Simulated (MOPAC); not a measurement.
Geometry relaxation of CH6BClOSi (charge +1) (part 2 of 2)

Continued. System: CH6BClOSi, charge +1, multiplicity 2. Method: PM7, unrestricted, dispersion built in (MOPAC 23.2.5). The starting geometry was optimised with PM7.

Geometry of the input (Å):
```
C  -0.8533  -0.9770  1.5614
B  0.1230  -0.6526  0.3582
Cl 1.4499  -1.7190  -0.0124
O  -0.0573  0.4553  -0.4020
Si 0.3548  1.4040  -1.5953
H  -0.2965  -1.0616  2.5020
H  -1.6094  -0.1931  1.6774
H  -1.3689  -1.9300  1.3919
H  0.5364  2.7530  -1.0742
H  1.5901  0.9884  -2.2494
H  -0.7151  1.4082  -2.5850
```

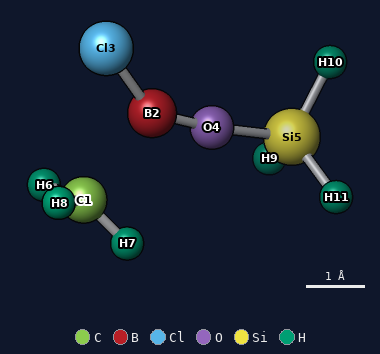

Figure 1. The geometry at step 83 of the log (ball-and-stick view, seen at a tilt; atoms are numbered from 1 in the order of the input).

### Trajectory as extended XYZ, continued
```
11
Properties=species:S:1:pos:R:3:forces:R:3 step=23 energy=3.36254
C    -0.7610   -1.0543    1.5515   -0.0371   0.0288  -0.0323
B     0.2952   -0.6346    0.1503    0.0099   0.0094  -0.0073
Cl    1.2865   -1.9571    0.3612    0.0150  -0.0116  -0.0105
O     0.1492    0.3866   -0.6116    0.0893   0.0074   0.0071
Si    0.2500    1.6294   -1.6773    0.0145   0.0018   0.0584
H    -0.2309   -1.0296    2.5056    0.0283   0.0171  -0.0219
H    -1.3878   -0.1633    1.3705    0.0045   0.0118  -0.0292
H    -1.2830   -2.0026    1.4032   -0.0008   0.0272  -0.0171
H     0.4014    2.8448   -0.8856   -0.0774  -0.0224   0.0203
H     1.4336    1.4327   -2.5076   -0.0287  -0.0913   0.0230
H    -0.9797    1.5868   -2.4563   -0.0174   0.0218   0.0097
11
Properties=species:S:1:pos:R:3:forces:R:3 step=30 energy=3.33581
C    -0.8689   -0.8912    1.4985   -0.0107  -0.0173   0.0037
B     0.4381   -0.7120    0.1097    0.0056   0.0207  -0.0348
Cl    1.3483   -2.0522    0.3561    0.0300  -0.0490   0.0079
O     0.2778    0.3317   -0.6095   -0.0453  -0.0534   0.0349
Si    0.1741    1.6240   -1.6086    0.0617   0.0021  -0.0326
H    -0.2957   -0.8069    2.4180   -0.0007   0.0009   0.0007
H    -1.4362   -0.0132    1.1983   -0.0517   0.0305   0.0213
H    -1.3654   -1.8464    1.3452    0.0306   0.0096  -0.0009
H     0.2776    2.7960   -0.7534   -0.0328   0.0559   0.0245
H     1.3108    1.5167   -2.5141   -0.0130   0.0020  -0.0444
H    -1.1112    1.5240   -2.2898    0.0264  -0.0021   0.0197
11
Properties=species:S:1:pos:R:3:forces:R:3 step=38 energy=3.33224
C    -0.8964   -0.8530    1.4917    0.0059  -0.0020  -0.0021
B     0.4592   -0.7309    0.1027    0.0056   0.0116  -0.0067
Cl    1.3720   -2.0672    0.3469   -0.0046   0.0003   0.0021
O     0.2784    0.3207   -0.5987   -0.0074  -0.0039   0.0007
Si    0.1706    1.6189   -1.5949    0.0016  -0.0065  -0.0036
H    -0.3031   -0.7750    2.3981   -0.0009   0.0026  -0.0037
H    -1.4770    0.0232    1.2187   -0.0052  -0.0002   0.0017
H    -1.3681   -1.8130    1.3056    0.0018   0.0015   0.0012
H     0.2573    2.7973   -0.7423    0.0010  -0.0030   0.0046
H     1.2897    1.5169   -2.5231    0.0065   0.0009   0.0008
H    -1.1177    1.5108   -2.2669   -0.0043  -0.0012   0.0049
11
Properties=species:S:1:pos:R:3:forces:R:3 step=45 energy=3.33217
C    -0.8976   -0.8477    1.4890    0.0051  -0.0048   0.0002
B     0.4619   -0.7326    0.1018    0.0006   0.0075  -0.0082
Cl    1.3735   -2.0690    0.3475    0.0008  -0.0014   0.0006
O     0.2778    0.3176   -0.6003    0.0015  -0.0053  -0.0006
Si    0.1696    1.6184   -1.5931   -0.0062  -0.0091   0.0029
H    -0.3015   -0.7659    2.3932   -0.0056   0.0054  -0.0037
H    -1.4821    0.0254    1.2151   -0.0015   0.0006   0.0036
H    -1.3659   -1.8094    1.3038   -0.0008  -0.0018   0.0040
H     0.2567    2.7916   -0.7338    0.0010   0.0067   0.0020
H     1.2893    1.5206   -2.5211    0.0005  -0.0006  -0.0008
H    -1.1213    1.5106   -2.2608    0.0045   0.0028  -0.0002
11
Properties=species:S:1:pos:R:3:forces:R:3 step=53 energy=3.33206
C    -0.8975   -0.8451    1.4882   -0.0001   0.0012   0.0010
B     0.4613   -0.7366    0.0969    0.0015   0.0008   0.0056
Cl    1.3747   -2.0704    0.3499   -0.0056   0.0006  -0.0037
O     0.2762    0.3122   -0.6067   -0.0027   0.0004  -0.0030
Si    0.1692    1.6199   -1.5903    0.0077   0.0030   0.0000
H    -0.2988   -0.7432    2.3884    0.0010   0.0004  -0.0008
H    -1.4903    0.0186    1.2033   -0.0038  -0.0010  -0.0022
H    -1.3595   -1.8130    1.3209    0.0051  -0.0014   0.0006
H     0.2580    2.7868   -0.7221    0.0012   0.0018  -0.0014
H     1.2896    1.5275   -2.5186   -0.0044  -0.0009   0.0030
H    -1.1209    1.5225   -2.2605    0.0000  -0.0047   0.0009
11
Properties=species:S:1:pos:R:3:forces:R:3 step=60 energy=3.33174
C    -0.8968   -0.8470    1.4902    0.0143   0.0071  -0.0085
B     0.4576   -0.7389    0.0944   -0.0074   0.0226  -0.0061
Cl    1.3732   -2.0705    0.3474   -0.0042  -0.0121  -0.0012
O     0.2695    0.3088   -0.6106    0.0041   0.0013  -0.0029
Si    0.1732    1.6224   -1.5883   -0.0097  -0.0006   0.0162
H    -0.2931   -0.6927    2.3785    0.0132   0.0035   0.0193
H    -1.5144   -0.0138    1.1723   -0.0221   0.0193  -0.0076
H    -1.3354   -1.8311    1.3692   -0.0028  -0.0308  -0.0036
H     0.2651    2.7836   -0.7127    0.0027   0.0022  -0.0023
H     1.2968    1.5292   -2.5116    0.0025  -0.0027  -0.0065
H    -1.1161    1.5386   -2.2628    0.0095  -0.0098   0.0033
11
Properties=species:S:1:pos:R:3:forces:R:3 step=68 energy=3.32718
C    -0.8825   -0.8846    1.4983   -0.0147   0.0024  -0.0034
B     0.4387   -0.7200    0.1065   -0.0102   0.0021  -0.0052
Cl    1.3389   -2.0717    0.3271   -0.0034  -0.0096   0.0027
O     0.2741    0.3375   -0.5905   -0.0018   0.0239  -0.0025
Si    0.1926    1.6322   -1.5940   -0.0377  -0.0106   0.0138
H    -0.2942   -0.5300    2.3433   -0.0274  -0.0120  -0.0265
H    -1.6044   -0.1921    1.0650    0.0267  -0.0481   0.0156
H    -1.2132   -1.9201    1.5531    0.0274   0.0677   0.0069
H     0.2877    2.8202   -0.7549    0.0072  -0.0189   0.0138
H     1.3218    1.5063   -2.5068   -0.0126   0.0048  -0.0157
H    -1.1002    1.5386   -2.2645    0.0465  -0.0017   0.0004
11
Properties=species:S:1:pos:R:3:forces:R:3 step=75 energy=3.32381
C    -0.8768   -0.8831    1.4932   -0.0009   0.0095  -0.0059
B     0.4359   -0.7222    0.1039   -0.0078   0.0308  -0.0212
Cl    1.3306   -2.0767    0.3300    0.0038  -0.0243  -0.0007
O     0.2811    0.3340   -0.5982   -0.0022  -0.0112   0.0143
Si    0.1928    1.6367   -1.5881   -0.0018  -0.0088   0.0087
H    -0.2989   -0.4682    2.3170   -0.0167   0.0138  -0.0077
H    -1.6265   -0.2458    1.0259    0.0125  -0.0125   0.0012
H    -1.1748   -1.9208    1.6081    0.0084  -0.0084   0.0169
H     0.2913    2.8102   -0.7308    0.0014   0.0043   0.0070
H     1.3116    1.5253   -2.5143    0.0175   0.0019  -0.0085
H    -1.0950    1.5441   -2.2621   -0.0140   0.0051  -0.0041
11
Properties=species:S:1:pos:R:3:forces:R:3 step=83 energy=3.32356
C    -0.8758   -0.8879    1.4985    0.0095   0.0029  -0.0072
B     0.4318   -0.7208    0.1030    0.0016  -0.0008   0.0051
Cl    1.3309   -2.0739    0.3265   -0.0117  -0.0040  -0.0022
O     0.2725    0.3368   -0.5953   -0.0004   0.0010  -0.0009
Si    0.1959    1.6365   -1.5906    0.0110  -0.0041  -0.0045
H    -0.3035   -0.4667    2.3221    0.0028   0.0132   0.0000
H    -1.6269   -0.2550    1.0297   -0.0105  -0.0061  -0.0140
H    -1.1665   -1.9273    1.6165    0.0053  -0.0072   0.0132
H     0.2958    2.8138   -0.7385    0.0007   0.0005   0.0099
H     1.3235    1.5151   -2.5071   -0.0089   0.0050   0.0011
H    -1.0894    1.5506   -2.2716    0.0005  -0.0005  -0.0005
11
Properties=species:S:1:pos:R:3:forces:R:3 step=90 energy=3.32308
C    -0.8808   -0.8708    1.4858    0.0017  -0.0003   0.0011
B     0.4462   -0.7277    0.0994   -0.0037  -0.0008  -0.0005
Cl    1.3319   -2.0867    0.3327   -0.0071  -0.0015  -0.0043
O     0.2925    0.3292   -0.6007   -0.0017  -0.0001  -0.0020
Si    0.1869    1.6373   -1.5820    0.0013   0.0021   0.0004
H    -0.3085   -0.4376    2.3033   -0.0030   0.0110  -0.0033
H    -1.6305   -0.2452    1.0057   -0.0035  -0.0123  -0.0061
H    -1.1709   -1.9090    1.6152    0.0101  -0.0019   0.0121
H     0.2824    2.8054   -0.7163    0.0023  -0.0001   0.0014
H     1.3004    1.5422   -2.5177    0.0017  -0.0003   0.0020
H    -1.1072    1.5399   -2.2448    0.0018   0.0041  -0.0009
11
Properties=species:S:1:pos:R:3:forces:R:3 step=98 energy=3.30746
C    -0.8323   -0.9071    1.4924   -0.0156   0.0264   0.0427
B     0.4012   -0.7149    0.1011   -0.0078  -0.0029   0.0133
Cl    1.2839   -2.0861    0.3243    0.0051  -0.0087  -0.0097
O     0.2687    0.3330   -0.6182    0.0072   0.0183  -0.0081
Si    0.2131    1.6559   -1.5802    0.0164  -0.0259   0.0012
H    -0.3891   -0.2004    2.2015   -0.0109  -0.0462  -0.0848
H    -1.6884   -0.5748    0.8948    0.0377  -0.0516   0.0220
H    -0.9367   -1.9170    1.8860   -0.0230   0.0415   0.0196
H     0.3180    2.7981   -0.6848   -0.0034   0.0476   0.0054
H     1.3466    1.5532   -2.4904    0.0071   0.0019  -0.0045
H    -1.0636    1.6031   -2.2791   -0.0127  -0.0005   0.0028
11
Properties=species:S:1:pos:R:3:forces:R:3 step=105 energy=3.29883
C    -0.8186   -0.9152    1.4770    0.0333  -0.0304   0.0359
B     0.3985   -0.7101    0.1017    0.0183  -0.0306   0.0386
Cl    1.2498   -2.1059    0.3248   -0.0054   0.0049  -0.0151
O     0.3111    0.3459   -0.6131   -0.0174   0.0125  -0.0195
Si    0.2152    1.6666   -1.5725   -0.0256   0.0169  -0.0037
H    -0.4432   -0.0836    2.0840   -0.0349  -0.0139  -0.0369
H    -1.6982   -0.7723    0.8405    0.0086   0.0030   0.0128
H    -0.8469   -1.8573    2.0259   -0.0040   0.0357  -0.0099
H     0.3027    2.8199   -0.6867    0.0045   0.0059   0.0009
H     1.3326    1.5963   -2.5050    0.0092  -0.0120   0.0004
H    -1.0762    1.5810   -2.2436    0.0133   0.0080  -0.0037
11
Properties=species:S:1:pos:R:3:forces:R:3 step=113 energy=3.29724
C    -0.8232   -0.9000    1.4774   -0.0036  -0.0017   0.0041
B     0.4063   -0.7209    0.0952   -0.0035   0.0003   0.0049
Cl    1.2508   -2.1179    0.3162   -0.0068   0.0072  -0.0030
O     0.3086    0.3354   -0.6191   -0.0068   0.0045  -0.0008
Si    0.2146    1.6698   -1.5610    0.0010   0.0005   0.0012
H    -0.4983   -0.0013    2.0108   -0.0085  -0.0160   0.0009
H    -1.7040   -0.8531    0.8296    0.0134  -0.0068   0.0109
H    -0.7955   -1.7975    2.0937    0.0073   0.0159  -0.0118
H     0.2987    2.8110   -0.6586    0.0029  -0.0010  -0.0041
H     1.3390    1.6090   -2.4866   -0.0014  -0.0050   0.0021
H    -1.0725    1.5955   -2.2404    0.0059   0.0020  -0.0043
11
Properties=species:S:1:pos:R:3:forces:R:3 step=120 energy=3.29699
C    -0.8206   -0.9016    1.4778    0.0016  -0.0024   0.0029
B     0.4042   -0.7193    0.0966   -0.0023   0.0025  -0.0005
Cl    1.2479   -2.1178    0.3146   -0.0014   0.0052  -0.0017
O     0.3071    0.3364   -0.6186   -0.0053   0.0034   0.0013
Si    0.2164    1.6703   -1.5611   -0.0009   0.0019  -0.0012
H    -0.5104    0.0051    2.0055    0.0007  -0.0005   0.0026
H    -1.7020   -0.8726    0.8306   -0.0023  -0.0046   0.0014
H    -0.7808   -1.7920    2.1024    0.0018  -0.0053   0.0026
H     0.2997    2.8116   -0.6590    0.0033   0.0011  -0.0037
H     1.3419    1.6075   -2.4850    0.0030  -0.0041   0.0009
H    -1.0689    1.5966   -2.2437    0.0017   0.0028  -0.0047
11
Properties=species:S:1:pos:R:3:forces:R:3 step=128 energy=3.29603
C    -0.8046   -0.9345    1.4912    0.0082  -0.0046   0.0060
B     0.3758   -0.7037    0.1074    0.0002   0.0188  -0.0068
Cl    1.2390   -2.0981    0.3057    0.0002  -0.0053   0.0028
O     0.2777    0.3533   -0.6076   -0.0022  -0.0176   0.0115
Si    0.2328    1.6704   -1.5754   -0.0006   0.0005  -0.0006
H    -0.5142   -0.0227    2.0252    0.0037  -0.0011   0.0020
H    -1.6998   -0.9270    0.8600   -0.0112  -0.0042  -0.0048
H    -0.7477   -1.8218    2.1223    0.0002   0.0109  -0.0088
H     0.3222    2.8273   -0.6942    0.0000   0.0026   0.0007
H     1.3772    1.5663   -2.4721    0.0013   0.0008  -0.0027
H    -1.0372    1.6117   -2.2872    0.0002  -0.0008   0.0008
11
Properties=species:S:1:pos:R:3:forces:R:3 step=135 energy=3.29601
C    -0.8031   -0.9357    1.4903    0.0052  -0.0039   0.0044
B     0.3754   -0.7024    0.1083   -0.0009   0.0132  -0.0076
Cl    1.2377   -2.0980    0.3067    0.0008  -0.0026   0.0013
O     0.2775    0.3534   -0.6083   -0.0004  -0.0129   0.0104
Si    0.2332    1.6708   -1.5758   -0.0033  -0.0015  -0.0045
H    -0.5132   -0.0241    2.0255    0.0005  -0.0005  -0.0010
H    -1.6999   -0.9299    0.8606   -0.0038   0.0001  -0.0018
H    -0.7459   -1.8224    2.1218   -0.0010   0.0048  -0.0036
H     0.3227    2.8277   -0.6946    0.0003   0.0030   0.0016
H     1.3772    1.5671   -2.4731    0.0004   0.0000  -0.0006
H    -1.0372    1.6120   -2.2874    0.0024   0.0002   0.0015
11
Properties=species:S:1:pos:R:3:forces:R:3 step=143 energy=3.29600
C    -0.8033   -0.9351    1.4893    0.0005   0.0003   0.0004
B     0.3766   -0.7024    0.1083    0.0000   0.0000  -0.0001
Cl    1.2381   -2.0985    0.3076   -0.0003   0.0001   0.0001
O     0.2787    0.3534   -0.6079   -0.0005  -0.0001   0.0004
Si    0.2323    1.6706   -1.5758    0.0005  -0.0002  -0.0007
H    -0.5094   -0.0269    2.0279   -0.0002  -0.0001  -0.0002
H    -1.7000   -0.9228    0.8591    0.0000   0.0001   0.0001
H    -0.7509   -1.8243    2.1173    0.0002   0.0000  -0.0002
H     0.3218    2.8280   -0.6950    0.0003   0.0001  -0.0001
H     1.3753    1.5677   -2.4744   -0.0004  -0.0002   0.0001
H    -1.0388    1.6106   -2.2857   -0.0001   0.0000   0.0001
```

### Results in brief

- outcome: converged
- total energy: −33.742614 hartree
- dispersion energy: −0.000804 hartree
- heat of formation: 76.01 kcal/mol
- basis functions: 36
- largest force: 0.001 eV/Å
- ⟨S²⟩: 0.757
- hardware: 1 thread of AMD EPYC (Zen 3), 176 GiB of memory available, shared host
- wall time: 1.9 s
- peak memory: 0.099 GiB

### Notes

MOPAC's energies along a path are heats of formation.
